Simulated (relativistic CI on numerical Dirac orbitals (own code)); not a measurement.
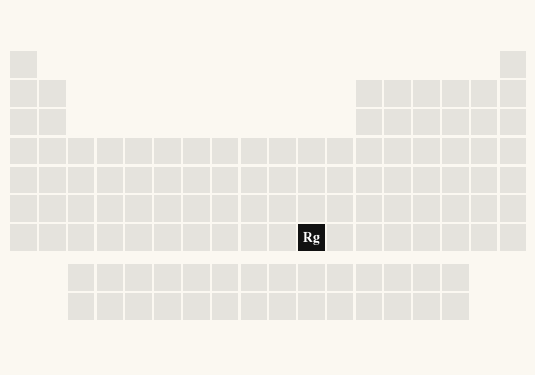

Fig. 1: The place of roentgenium in the periodic table.

## Relativistic CI calculation for Rg

Rg. Level asked for: Dirac-Coulomb-Breit CI, KLI orbitals optimised for each configuration, model QED (radiative potential, 1s self-energy scaled to tabulated hydrogen-like ionisation energies), numerical settings as typed (relativistic CI on numerical Dirac orbitals, in-house).

## Input file
```
atom Rg  Z=111  charge=0  electrons=111
nucleus A=282  rms_radius_fm=6.0522
hamiltonian dirac-coulomb  breit=on  qed=on  c_scale=1
orbitals kli  potential=per-configuration
slater_scale 1
correlation none
mixing on
grid step=0.0125 r_max=323.6
scf mixing=0.4 start=green max_iterations=6 tolerance=2e-08 node_fill=0.05
configurations
  [Rn] 5f14 6d10 7s
end
```

Hardware: 1 CPU thread, shared host.

Launched within a batch (the task file carries these settings):
```bash
python <driver script> task.json out
```

The program writes its results to a structured record and prints no log; tables and figures of this report are taken from that record.

## Outcome

```
quantity          value
 outcome  not converged
```

## Diagnosis

The input is odd on purpose: iterations. The run did not meet its convergence test, so its last values are not results. To bear in mind: SCF of 1s2 2s2 2p6 3s2 3p6 3d10 4s2 4p6 4d10 4f14 5s2 5p6 5d10 5f14 6s2 6p6 6d10 7s did not converge.
